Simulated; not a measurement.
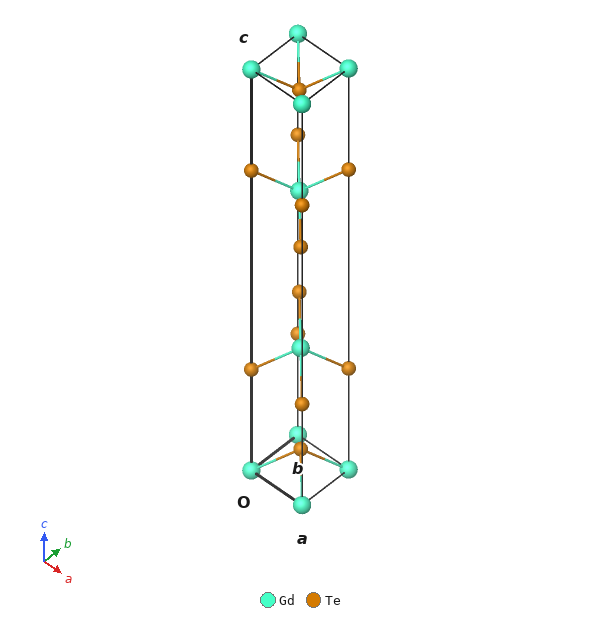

For GdTe2, the input geometry of an electronic-structure calculation (not necessarily at equilibrium); the starting structure was generated, so it need not be a known form of this composition: one unit cell is drawn above. All values are computed from the atomic coordinates in the standard setting (tolerance 0.002 Å).

```
Gd Te
1.0
     4.53645    0.00000    0.00000
    -2.26823    3.92868    0.00000
     0.00000    0.00000   20.57311
Gd Te
3 6
Direct
  0.00000 0.00000 0.00000
  0.66667 0.33333 0.33333
  0.33333 0.66667 0.66667
  0.00000 0.00000 0.25200
  0.66667 0.33333 0.08133
  0.66667 0.33333 0.58533
  0.33333 0.66667 0.41467
  0.33333 0.66667 0.91867
  0.00000 0.00000 0.74800
```

**What is its point group?**

-3m (D3d), order 12, trigonal system: one threefold axis, three twofold axes, three mirror planes, an inversion centre.

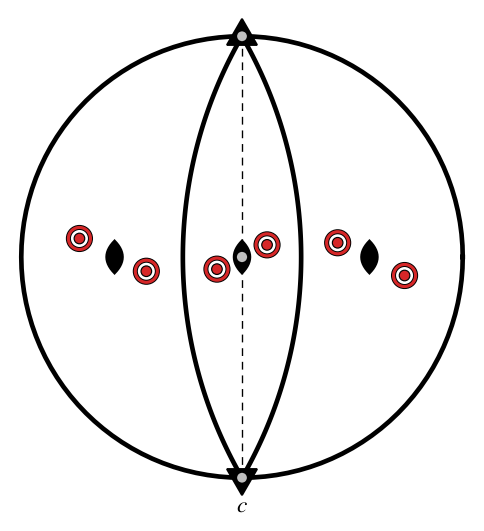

Stereographic projection: filled dots lie in the upper hemisphere, open rings in the lower; heavy lines are mirror planes (a heavy rim: a mirror in the plane of the page); lens, triangle, square and hexagon are 2-, 3-, 4- and 6-fold axes, a lens in an open square is −4, a triangle in an open hexagon −6; thin dashed diameters join the ends of axes that lie in the page; a small open circle marks inversion. The poles are one general form. The b axis points at the viewer.

**What does this class allow?**

Class -3m is centrosymmetric, so neither piezoelectric nor pyroelectric; it is not chiral. Its Laue class is -3m.

The PBEsol cell relaxation behind this (3 atoms in its input) was stopped at its time limit after 5.1 min of wall time on 4 threads (processor not recorded). The program was a development build.
